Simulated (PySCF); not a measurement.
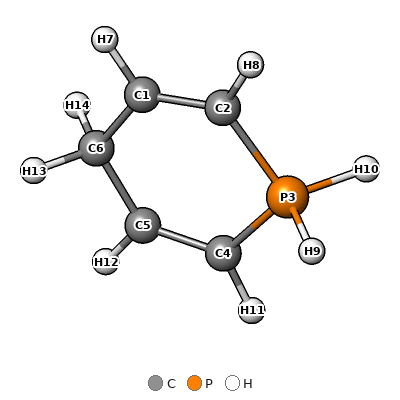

Geometry used (C₅H₈P⁺, SMILES C1=C[PH2+]C=CC1).

Kohn-Sham orbital energies near the frontier, PBE0/def2-SVPD in PySCF, at a GFN2-xTB geometry (no frequency check), isolated molecule; empty levels in grey, levels within 0.03 eV side by side.

Where do the frontier orbitals lie?

Answer. HOMO at −12.77 eV, LUMO at −5.63 eV, 7.14 eV apart.

On which atoms do HOMO and LUMO mostly sit?

Answer. HOMO: C4/C2 19 % each, C5/C1 12 % each. LUMO: C1/C5 20 % each, C2/C4 17 % each (Löwdin shares).

List the levels with the atoms that carry most of them (a dash for levels above zero or within 0.03 eV of another, where shares mean little).

Answer.
```tsv
orbital	energy (eV)	Löwdin shares
LUMO+1	−5.50	C5/C1 18 % each, P3 17 %
LUMO	−5.63	C1/C5 20 % each, C2/C4 17 % each
HOMO	−12.77	C4/C2 19 % each, C5/C1 12 % each
HOMO−1	−13.26	C2/C4 22 % each, C1/C5 19 % each
HOMO−2	−14.33	C5/C1 14 % each, C6 12 %
```

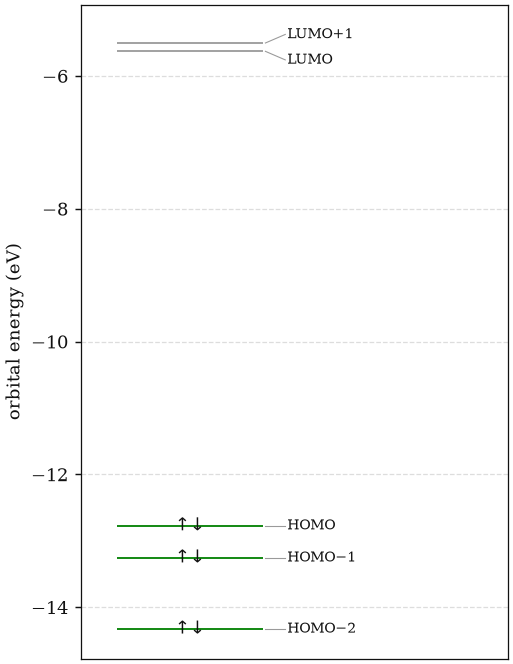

Known limits of this run: the tight-binding geometry is rougher than a DFT one and adds to the error.

Timing: the TDDFT PBE0/def2-SVPD run behind this (14 atoms in its input) took 32 s of wall time on one thread of Arm Neoverse N1, with a peak memory of 0.77 GiB. The host was shared with other jobs.
